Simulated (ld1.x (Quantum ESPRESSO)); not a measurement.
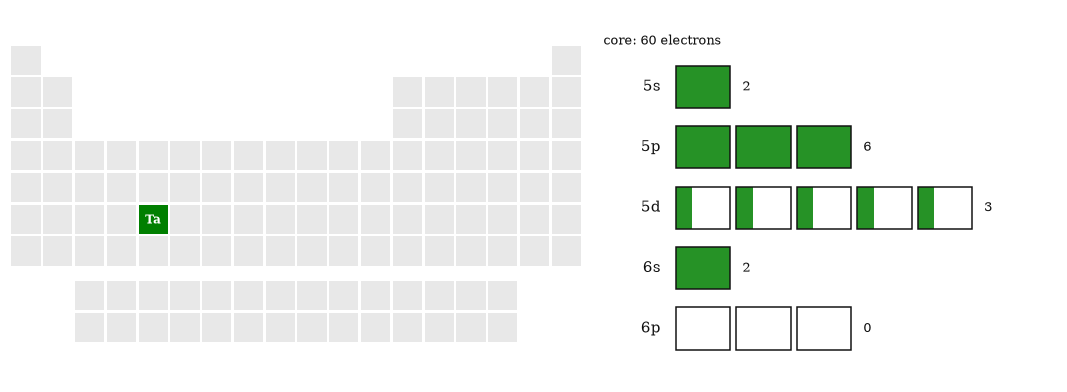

Left, the place of tantalum in the periodic table; right, the valence shells of the reference configuration: a box for each of the 2l + 1 orbitals, shaded by the share of the shell that is filled, with the electron count at the right.

**Run report: Ta, pseudopotential generation (part 1 of 2)**

System: tantalum (Ta, Z = 73), core [Kr] 4d10 4f14, reference valence 5s2 5p6 5d3 6s2 6p0, valence charge 13.
Method: PAW potential, PBE, scalar-relativistic, made with ld1.x (Quantum ESPRESSO) 7.5.

The program's output:
```
     Program LD1 v.7.5
     --------------------------- All-electron run ----------------------------

     Ta
     scalar relativistic calculation

     atomic number is 73.00
     dft =PBE   lsd =0 sic =0 latt =0  beta=0.20 tr2=1.0E-14
     Exchange-correlation= PBE
                           (   1   4   3   4   0   0   0)
     mesh =1273 r(mesh) = 100.43799 a.u. xmin = -7.00 dx = 0.01250
     1 Ry =  13.60569312 eV, c = 137.03599908

     n l     nl                  e(Ry)          e(Ha)          e(eV)
     1 0     1S 1( 2.00)     -4951.7605     -2475.8802    -67372.1337
     2 0     2S 1( 2.00)      -850.7551      -425.3776    -11575.1131
     2 1     2P 1( 6.00)      -745.4767      -372.7383    -10142.7271
     3 0     3S 1( 2.00)      -194.8940       -97.4470     -2651.6676
     3 1     3P 1( 6.00)      -163.5864       -81.7932     -2225.7059
     4 0     4S 1( 2.00)       -39.7359       -19.8680      -540.6347
     4 1     4P 1( 6.00)       -29.4680       -14.7340      -400.9329
     3 2     3D 1(10.00)      -127.0809       -63.5405     -1729.0238
     5 0     5S 1( 2.00)        -5.3656        -2.6828       -73.0021
     5 1     5P 1( 6.00)        -2.8957        -1.4479       -39.3986
     4 2     4D 1(10.00)       -16.3309        -8.1655      -222.1936
     4 3     4F 1(14.00)        -1.8157        -0.9079       -24.7045
     5 2     5D 1( 3.00)        -0.2639        -0.1320        -3.5906
     6 0     6S 1( 2.00)        -0.4000        -0.2000        -5.4422
     6 1     6P 1( 0.00)        -0.1023        -0.0511        -1.3912

     final scf error:  3.6E-15 reached in  29 iterations

     Etot =  -31209.127621 Ry,  -15604.563811 Ha, -424621.813051 eV

     Ekin =   34296.311234 Ry,   17148.155617 Ha,  466625.085897 eV
     Encl =  -77083.937462 Ry,  -38541.968731 Ha,-1048780.397823 eV
     Eh   =   12208.679052 Ry,    6104.339526 Ha,  166107.540617 eV
     Exc  =    -630.180445 Ry,    -315.090222 Ha,   -8574.041741 eV

     normalization and overlap integrals

     s(1S/1S) =  1.000000  <r> =   0.0187  <r2> =    0.0005  r(max) =   0.0116
     s(2S/2S) =  1.000000  <r> =   0.0789  <r2> =    0.0074  r(max) =   0.0670
     s(2P/2P) =  1.000000  <r> =   0.0706  <r2> =    0.0061  r(max) =   0.0549
     s(3S/3S) =  1.000000  <r> =   0.2048  <r2> =    0.0479  r(max) =   0.1891
     s(3P/3P) =  1.000000  <r> =   0.2049  <r2> =    0.0487  r(max) =   0.1868
     s(4S/4S) =  1.000000  <r> =   0.4587  <r2> =    0.2376  r(max) =   0.4262
     s(4P/4P) =  1.000000  <r> =   0.4877  <r2> =    0.2706  r(max) =   0.4480
     s(3D/3D) =  1.000000  <r> =   0.1856  <r2> =    0.0404  r(max) =   0.1529
     s(5S/5S) =  1.000000  <r> =   1.1000  <r2> =    1.3609  r(max) =   0.9847
     s(5P/5P) =  1.000000  <r> =   1.2940  <r2> =    1.9028  r(max) =   1.1298
     s(4D/4D) =  1.000000  <r> =   0.5231  <r2> =    0.3173  r(max) =   0.4593
     s(4F/4F) =  1.000000  <r> =   0.6395  <r2> =    0.5210  r(max) =   0.4424
     s(5D/5D) =  1.000000  <r> =   2.2575  <r2> =    6.3202  r(max) =   1.5833
     s(6S/6S) =  1.000000  <r> =   3.2994  <r2> =   12.4368  r(max) =   2.7789
     s(6P/6P) =  1.000000  <r> =   4.9596  <r2> =   28.8401  r(max) =   3.8944

     ------------------------ End of All-electron run ------------------------

     --------------------- Generating PAW atomic setup --------------------

      Generating local potential from pseudized AE potential:
      Matching radius rcloc =   1.5500
      Enforcing V''(0)=0 (lloc=-2)

      Local pseudo, rcloc= 1.544 Estimated cut-off energy=    13.35 Ry

      Computing core charge for nlcc:

       r > 0.88 : true rho core
      Core charge pseudized with two Bessel functions
      Integrated core pseudo-charge :  27.76
      Wfc-us  5S rcutus= 1.433  Estimated cut-off energy=    25.33 Ry
      Wfc-us  6S rcutus= 1.433  Estimated cut-off energy=    44.70 Ry
      Wfc-us  5P rcutus= 2.137  Estimated cut-off energy=    18.86 Ry
      Wfc-us  6P rcutus= 2.137  Estimated cut-off energy=    35.07 Ry
      Wfc-us  5D rcutus= 2.610  Estimated cut-off energy=    16.95 Ry
      Wfc-us  5D rcutus= 2.610  Estimated cut-off energy=    17.72 Ry

     Required augmentation: GAUSS   radius:    1.500000
     Message from routine us2paw:
     GAUSS augmentation functions are ususally harder than BESSEL; use BESSEL instead unless you have discontinuity in local potential

     Estimated PAW energy = -726.421111 Ryd

     The PAW screened D coefficients
     5.80567     1.63845     0.00000     0.00000     0.00000     0.00000
     1.63845     0.47279     0.00000     0.00000     0.00000     0.00000
     0.00000     0.00000    -0.56566     0.56685     0.00000     0.00000
     0.00000     0.00000     0.56685     0.12731     0.00000     0.00000
     0.00000     0.00000     0.00000     0.00000    -0.12777     0.07195
     0.00000     0.00000     0.00000     0.00000     0.07195     0.58987

     The PAW descreened D coefficients (US)
    -0.88667    -0.38501     0.00000     0.00000     0.00000     0.00000
    -0.38501    -0.14608     0.00000     0.00000     0.00000     0.00000
     0.00000     0.00000     1.85133    -0.74641     0.00000     0.00000
     0.00000     0.00000    -0.74641    -1.03532     0.00000     0.00000
     0.00000     0.00000     0.00000     0.00000     2.05290     2.33000
     0.00000     0.00000     0.00000     0.00000     2.33000     1.61120

     ------------------- End of pseudopotential generation -------------------

     --------------------------- All-electron run ----------------------------

     Ta
     scalar relativistic calculation

     atomic number is 73.00
     dft = SLA  PW   PBX  PBC   lsd =0 sic =0 latt =0  beta=0.20 tr2=1.0E-14
     Exchange-correlation=  SLA  PW   PBX  PBC
                           (   1   4   3   4   0   0   0)
     mesh =1273 r(mesh) = 100.43799 a.u. xmin = -7.00 dx = 0.01250
     1 Ry =  13.60569312 eV, c = 137.03599908

     n l     nl                  e(Ry)          e(Ha)          e(eV)
     1 0     1S 1( 2.00)     -4951.7605     -2475.8802    -67372.1337
     2 0     2S 1( 2.00)      -850.7551      -425.3776    -11575.1131
     2 1     2P 1( 6.00)      -745.4767      -372.7383    -10142.7271
     3 0     3S 1( 2.00)      -194.8940       -97.4470     -2651.6676
     3 1     3P 1( 6.00)      -163.5864       -81.7932     -2225.7059
     4 0     4S 1( 2.00)       -39.7359       -19.8680      -540.6347
     4 1     4P 1( 6.00)       -29.4680       -14.7340      -400.9329
     3 2     3D 1(10.00)      -127.0809       -63.5405     -1729.0238
     5 0     5S 1( 2.00)        -5.3656        -2.6828       -73.0021
     5 1     5P 1( 6.00)        -2.8957        -1.4479       -39.3986
     4 2     4D 1(10.00)       -16.3309        -8.1655      -222.1936
     4 3     4F 1(14.00)        -1.8157        -0.9079       -24.7045
     5 2     5D 1( 3.00)        -0.2639        -0.1320        -3.5906
     6 0     6S 1( 2.00)        -0.4000        -0.2000        -5.4422
     6 1     6P 1( 0.00)        -0.1023        -0.0511        -1.3912

     final scf error:  3.6E-15 reached in  29 iterations

     Etot =  -31209.127621 Ry,  -15604.563811 Ha, -424621.813051 eV

     Ekin =   34296.311234 Ry,   17148.155617 Ha,  466625.085897 eV
     Encl =  -77083.937462 Ry,  -38541.968731 Ha,-1048780.397823 eV
     Eh   =   12208.679052 Ry,    6104.339526 Ha,  166107.540617 eV
     Exc  =    -630.180445 Ry,    -315.090222 Ha,   -8574.041741 eV

     normalization and overlap integrals

     s(1S/1S) =  1.000000  <r> =   0.0187  <r2> =    0.0005  r(max) =   0.0116
     s(2S/2S) =  1.000000  <r> =   0.0789  <r2> =    0.0074  r(max) =   0.0670
     s(2P/2P) =  1.000000  <r> =   0.0706  <r2> =    0.0061  r(max) =   0.0549
     s(3S/3S) =  1.000000  <r> =   0.2048  <r2> =    0.0479  r(max) =   0.1891
     s(3P/3P) =  1.000000  <r> =   0.2049  <r2> =    0.0487  r(max) =   0.1868
     s(4S/4S) =  1.000000  <r> =   0.4587  <r2> =    0.2376  r(max) =   0.4262
     s(4P/4P) =  1.000000  <r> =   0.4877  <r2> =    0.2706  r(max) =   0.4480
     s(3D/3D) =  1.000000  <r> =   0.1856  <r2> =    0.0404  r(max) =   0.1529
     s(5S/5S) =  1.000000  <r> =   1.1000  <r2> =    1.3609  r(max) =   0.9847
     s(5P/5P) =  1.000000  <r> =   1.2940  <r2> =    1.9028  r(max) =   1.1298
     s(4D/4D) =  1.000000  <r> =   0.5231  <r2> =    0.3173  r(max) =   0.4593
     s(4F/4F) =  1.000000  <r> =   0.6395  <r2> =    0.5210  r(max) =   0.4424
     s(5D/5D) =  1.000000  <r> =   2.2575  <r2> =    6.3202  r(max) =   1.5833
     s(6S/6S) =  1.000000  <r> =   3.2994  <r2> =   12.4368  r(max) =   2.7789
     s(6P/6P) =  1.000000  <r> =   4.9596  <r2> =   28.8401  r(max) =   3.8944

     ------------------------ End of All-electron run ------------------------

     Computing logarithmic derivative in   2.86713
     Computing logarithmic derivative in   2.86713
     Computing the partial wave expansion
     R is outside the sphere for l=    0 j= 0.00
     R is outside the sphere for l=    0 j= 0.00
     R is outside the sphere for l=    1 j= 0.00
     R is outside the sphere for l=    1 j= 0.00
     R is outside the sphere for l=    2 j= 0.00
     R is outside the sphere for l=    2 j= 0.00

     ---------------------- Testing the pseudopotential ----------------------

     Ta
     scalar relativistic calculation

     atomic number is 73.00   valence charge is 13.00
     dft = SLA  PW   PBX  PBC   lsd =0 sic =0 latt =0  beta=0.20 tr2=1.0E-14
     mesh =1273 r(mesh) = 100.43799 xmin = -7.00 dx = 0.01250

     n l     nl             e AE (Ry)        e PS (Ry)    De AE-PS (Ry)
     1 0     5S   1( 2.00)       -5.36556       -5.36548       -0.00008
     2 1     5P   1( 6.00)       -2.89574       -2.89569       -0.00006
     3 2     5D   1( 3.00)       -0.26390       -0.26388       -0.00002
     2 0     6S   1( 2.00)       -0.40000       -0.39998       -0.00001
     3 1     6P   1( 0.00)       -0.10225       -0.10225        0.00000

     eps = 7.5E-15  iter =  7

     Etot =  -31209.127621 Ry,  -15604.563811 Ha, -424621.813051 eV
     Etotps =  -726.421093 Ry,    -363.210546 Ha,   -9883.462463 eV

     Ekin =     226.222006 Ry,     113.111003 Ha,    3077.907192 eV
     Encl =    -412.599482 Ry,    -206.299741 Ha,   -5613.701933 eV
     Ehrt =      90.137207 Ry,      45.068604 Ha,    1226.379183 eV
     Ecxc =    -630.180824 Ry,    -315.090412 Ha,   -8574.046904 eV
     (Ecc =     -97.943023 Ry,     -48.971512 Ha,   -1332.582718 eV)

     ---------------------- End of pseudopotential test ----------------------
```

Output of the test run (extracts):
```
     ---------------------- Testing the pseudopotential ----------------------

     Ta
     scalar relativistic calculation

     atomic number is 73.00   valence charge is 13.00
     dft =SLA  PW   PBX  PBC   lsd =0 sic =0 latt =0  beta=0.20 tr2=1.0E-14
     mesh =1273 r(mesh) = 100.43799 xmin = -7.00 dx = 0.01250

     n l     nl             e AE (Ry)        e PS (Ry)    De AE-PS (Ry)
     1 0     5S   1( 2.00)       -5.36556       -5.36548       -0.00008
     2 1     5P   1( 6.00)       -2.89574       -2.89569       -0.00006
     3 2     5D   1( 3.00)       -0.26390       -0.26388       -0.00002
     2 0     6S   1( 2.00)       -0.40000       -0.39998       -0.00001
     3 1     6P   1( 0.00)       -0.10225       -0.10225        0.00000

     eps = 7.4E-15  iter =  7

     Etot =  -31209.127621 Ry,  -15604.563811 Ha, -424621.813051 eV
     Etotps =  -726.421093 Ry,    -363.210546 Ha,   -9883.462463 eV

     Ekin =     226.222006 Ry,     113.111003 Ha,    3077.907192 eV
     Encl =    -412.599482 Ry,    -206.299741 Ha,   -5613.701934 eV
     Ehrt =      90.137207 Ry,      45.068604 Ha,    1226.379183 eV
     Ecxc =    -630.180824 Ry,    -315.090412 Ha,   -8574.046904 eV
     (Ecc =     -97.943023 Ry,     -48.971512 Ha,   -1332.582718 eV)

     ---------------------- End of pseudopotential test ----------------------

     ---------------------- Testing the pseudopotential ----------------------

     Ta
     scalar relativistic calculation

     atomic number is 73.00   valence charge is 13.00
     dft =SLA  PW   PBX  PBC   lsd =0 sic =0 latt =0  beta=0.20 tr2=1.0E-14
     mesh =1273 r(mesh) = 100.43799 xmin = -7.00 dx = 0.01250

     n l     nl             e AE (Ry)        e PS (Ry)    De AE-PS (Ry)
     1 0     5S   1( 2.00)       -5.89499       -5.89474       -0.00025
     2 1     5P   1( 6.00)       -3.42663       -3.42639       -0.00024
     3 2     5D   1( 3.00)       -0.77071       -0.77061       -0.00010
     2 0     6S   1( 1.00)       -0.85403       -0.85402       -0.00001
     3 1     6P   1( 0.00)       -0.48603       -0.48599       -0.00005

     eps = 2.7E-15  iter = 16

     Etot =  -31208.505287 Ry,  -15604.252643 Ha, -424613.345756 eV
     Etotps =  -725.798541 Ry,    -362.899271 Ha,   -9874.992222 eV
     dEtot_ae =       0.622335 Ry
     dEtot_ps =       0.622551 Ry,   Delta E=      -0.000217 Ry

     Ekin =     225.447530 Ry,     112.723765 Ha,    3067.369908 eV
     Encl =    -405.008466 Ry,    -202.504233 Ha,   -5510.420895 eV
     Ehrt =      83.592703 Ry,      41.796351 Ha,    1137.336659 eV
     Ecxc =    -629.830308 Ry,    -314.915154 Ha,   -8569.277893 eV
     (Ecc =     -97.943023 Ry,     -48.971512 Ha,   -1332.582718 eV)

     ---------------------- End of pseudopotential test ----------------------

     ---------------------- Testing the pseudopotential ----------------------

     Ta
     scalar relativistic calculation

     atomic number is 73.00   valence charge is 13.00
     dft =SLA  PW   PBX  PBC   lsd =0 sic =0 latt =0  beta=0.20 tr2=1.0E-14
     mesh =1273 r(mesh) = 100.43799 xmin = -7.00 dx = 0.01250

     n l     nl             e AE (Ry)        e PS (Ry)    De AE-PS (Ry)
     1 0     5S   1( 2.00)       -6.50856       -6.50924        0.00068
     2 1     5P   1( 6.00)       -4.03906       -4.03944        0.00038
     3 2     5D   1( 3.00)       -1.34589       -1.34599        0.00010
     2 0     6S   1( 0.00)       -1.35483       -1.35495        0.00012
     3 1     6P   1( 0.00)       -0.92183       -0.92173       -0.00010

     eps = 6.8E-15  iter = 22

     Etot =  -31207.404856 Ry,  -15603.702428 Ha, -424598.373630 eV
     Etotps =  -724.697724 Ry,    -362.348862 Ha,   -9860.014843 eV
     dEtot_ae =       1.722766 Ry
     dEtot_ps =       1.723368 Ry,   Delta E=      -0.000603 Ry

     Ekin =     224.031543 Ry,     112.015772 Ha,    3048.104424 eV
     Encl =    -395.893483 Ry,    -197.946742 Ha,   -5386.405244 eV
     Ehrt =      76.605374 Ry,      38.302687 Ha,    1042.269208 eV
     Ecxc =    -629.441158 Ry,    -314.720579 Ha,   -8563.983231 eV
     (Ecc =     -97.943023 Ry,     -48.971512 Ha,   -1332.582718 eV)

     ---------------------- End of pseudopotential test ----------------------

     ---------------------- Testing the pseudopotential ----------------------

     Ta
     scalar relativistic calculation

     atomic number is 73.00   valence charge is 13.00
     dft =SLA  PW   PBX  PBC   lsd =0 sic =0 latt =0  beta=0.20 tr2=1.0E-14
     mesh =1273 r(mesh) = 100.43799 xmin = -7.00 dx = 0.01250

     n l     nl             e AE (Ry)        e PS (Ry)    De AE-PS (Ry)
     1 0     5S   1( 2.00)       -7.42588       -7.43418        0.00830  !
     2 1     5P   1( 6.00)       -4.93499       -4.94155        0.00656  !
     3 2     5D   1( 2.00)       -2.14090       -2.14374        0.00284
     2 0     6S   1( 0.00)       -1.99759       -1.99925        0.00166
     3 1     6P   1( 0.00)       -1.47763       -1.47855        0.00092

     eps = 1.5E-15  iter = 17

     Etot =  -31205.670024 Ry,  -15602.835012 Ha, -424574.770038 eV
     Etotps =  -722.961410 Ry,    -361.480705 Ha,   -9836.391082 eV
     dEtot_ae =       3.457598 Ry
     dEtot_ps =       3.459683 Ry,   Delta E=      -0.002085 Ry

     Ekin =     221.943448 Ry,     110.971724 Ha,    3019.694439 eV
     Encl =    -383.393101 Ry,    -191.696551 Ha,   -5216.328879 eV
     Ehrt =      67.132313 Ry,      33.566156 Ha,     913.381649 eV
     Ecxc =    -628.644069 Ry,    -314.322035 Ha,   -8553.138291 eV
     (Ecc =     -97.943023 Ry,     -48.971512 Ha,   -1332.582718 eV)

     ---------------------- End of pseudopotential test ----------------------

     ---------------------- Testing the pseudopotential ----------------------

     Ta
     scalar relativistic calculation

     atomic number is 73.00   valence charge is 13.00
     dft =SLA  PW   PBX  PBC   lsd =0 sic =0 latt =0  beta=0.20 tr2=1.0E-14
     mesh =1273 r(mesh) = 100.43799 xmin = -7.00 dx = 0.01250

     n l     nl             e AE (Ry)        e PS (Ry)    De AE-PS (Ry)
     1 0     5S   1( 2.00)       -5.29966       -5.29871       -0.00094
     2 1     5P   1( 6.00)       -2.83483       -2.83411       -0.00072
     3 2     5D   1( 3.50)       -0.22638       -0.22632       -0.00006
     2 0     6S   1( 1.50)       -0.38103       -0.38109        0.00006
     3 1     6P   1( 0.00)       -0.09494       -0.09495        0.00001

     eps = 3.9E-15  iter =  9

     Etot =  -31209.054965 Ry,  -15604.527482 Ha, -424620.824512 eV
     Etotps =  -726.348254 Ry,    -363.174127 Ha,   -9882.471446 eV
     dEtot_ae =       0.072656 Ry
     dEtot_ps =       0.072838 Ry,   Delta E=      -0.000182 Ry

     Ekin =     225.988210 Ry,     112.994105 Ha,    3074.726235 eV
     Encl =    -412.896694 Ry,    -206.448347 Ha,   -5617.745706 eV
     Ehrt =      90.823737 Ry,      45.411868 Ha,    1235.719888 eV
     Ecxc =    -630.263507 Ry,    -315.131754 Ha,   -8575.171863 eV
     (Ecc =     -97.943023 Ry,     -48.971512 Ha,   -1332.582718 eV)

     ---------------------- End of pseudopotential test ----------------------

     ---------------------- Testing the pseudopotential ----------------------

     Ta
     scalar relativistic calculation

     atomic number is 73.00   valence charge is 13.00
     dft =SLA  PW   PBX  PBC   lsd =0 sic =0 latt =0  beta=0.20 tr2=1.0E-14
     mesh =1273 r(mesh) = 100.43799 xmin = -7.00 dx = 0.01250

     n l     nl             e AE (Ry)        e PS (Ry)    De AE-PS (Ry)
     1 0     5S   1( 2.00)       -5.24177       -5.24019       -0.00158
     2 1     5P   1( 6.00)       -2.78132       -2.78012       -0.00119
     3 2     5D   1( 4.00)       -0.19436       -0.19434       -0.00002
     2 0     6S   1( 1.00)       -0.36482       -0.36497        0.00015
     3 1     6P   1( 0.00)       -0.08930       -0.08934        0.00004

     eps = 5.4E-15  iter = 10

     Etot =  -31208.973730 Ry,  -15604.486865 Ha, -424619.719257 eV
     Etotps =  -726.266789 Ry,    -363.133395 Ha,   -9881.363057 eV
     dEtot_ae =       0.153891 Ry
     dEtot_ps =       0.154303 Ry,   Delta E=      -0.000412 Ry

     Ekin =     225.738800 Ry,     112.869400 Ha,    3071.332836 eV
     Encl =    -413.099359 Ry,    -206.549679 Ha,   -5620.503103 eV
     Ehrt =      91.430546 Ry,      45.715273 Ha,    1243.975953 eV
     Ecxc =    -630.336776 Ry,    -315.168388 Ha,   -8576.168743 eV
     (Ecc =     -97.943023 Ry,     -48.971512 Ha,   -1332.582718 eV)

     ---------------------- End of pseudopotential test ----------------------

     ---------------------- Testing the pseudopotential ----------------------

     Ta
     scalar relativistic calculation

     atomic number is 73.00   valence charge is 13.00
     dft =SLA  PW   PBX  PBC   lsd =0 sic =0 latt =0  beta=0.20 tr2=1.0E-14
     mesh =1273 r(mesh) = 100.43799 xmin = -7.00 dx = 0.01250

     n l     nl             e AE (Ry)        e PS (Ry)    De AE-PS (Ry)
     1 0     5S   1( 2.00)       -5.61855       -5.61830       -0.00025
     2 1     5P   1( 6.00)       -3.14972       -3.14951       -0.00021
     3 2     5D   1( 3.00)       -0.50765       -0.50758       -0.00007
     2 0     6S   1( 1.50)       -0.62035       -0.62034       -0.00001
     3 1     6P   1( 0.00)       -0.28613       -0.28611       -0.00002

     eps = 4.2E-15  iter = 13

     Etot =  -31208.873240 Ry,  -15604.436620 Ha, -424618.352017 eV
     Etotps =  -726.166626 Ry,    -363.083313 Ha,   -9880.000274 eV
     dEtot_ae =       0.254381 Ry
     dEtot_ps =       0.254466 Ry,   Delta E=      -0.000085 Ry

     Ekin =     225.907695 Ry,     112.953848 Ha,    3073.630774 eV
     Encl =    -409.003548 Ry,    -204.501774 Ha,   -5564.776766 eV
     Ehrt =      86.941535 Ry,      43.470768 Ha,    1182.899845 eV
     Ecxc =    -630.012308 Ry,    -315.006154 Ha,   -8571.754128 eV
     (Ecc =     -97.943023 Ry,     -48.971512 Ha,   -1332.582718 eV)

     ---------------------- End of pseudopotential test ----------------------

     ---------------------- Testing the pseudopotential ----------------------

     Ta
     scalar relativistic calculation

     atomic number is 73.00   valence charge is 13.00
     dft =SLA  PW   PBX  PBC   lsd =0 sic =0 latt =0  beta=0.20 tr2=1.0E-14
     mesh =1273 r(mesh) = 100.43799 xmin = -7.00 dx = 0.01250

     n l     nl             e AE (Ry)        e PS (Ry)    De AE-PS (Ry)
     1 0     5S   1( 2.00)       -5.47783       -5.47721       -0.00062
     2 1     5P   1( 6.00)       -3.00804       -3.00779       -0.00025
     3 2     5D   1( 3.00)       -0.35949       -0.35926       -0.00023
     2 0     6S   1( 1.00)       -0.47090       -0.47084       -0.00006
     3 1     6P   1( 1.00)       -0.15433       -0.15442        0.00009

     eps = 4.2E-15  iter = 14

     Etot =  -31208.820510 Ry,  -15604.410255 Ha, -424617.634589 eV
     Etotps =  -726.113962 Ry,    -363.056981 Ha,   -9879.283741 eV
     dEtot_ae =       0.307111 Ry
     dEtot_ps =       0.307130 Ry,   Delta E=      -0.000019 Ry

     Ekin =     225.873451 Ry,     112.936725 Ha,    3073.164854 eV
     Encl =    -410.699405 Ry,    -205.349702 Ha,   -5587.850067 eV
     Ehrt =      88.788510 Ry,      44.394255 Ha,    1208.029225 eV
     Ecxc =    -630.076518 Ry,    -315.038259 Ha,   -8572.627754 eV
     (Ecc =     -97.943023 Ry,     -48.971512 Ha,   -1332.582718 eV)

     ---------------------- End of pseudopotential test ----------------------
```

(Continued in part 2.) Outcome of the run: generated, but the overlap operator is not positive, so unusable.

Time and hardware: the calculation behind this took 3 s on one thread (processor not recorded).
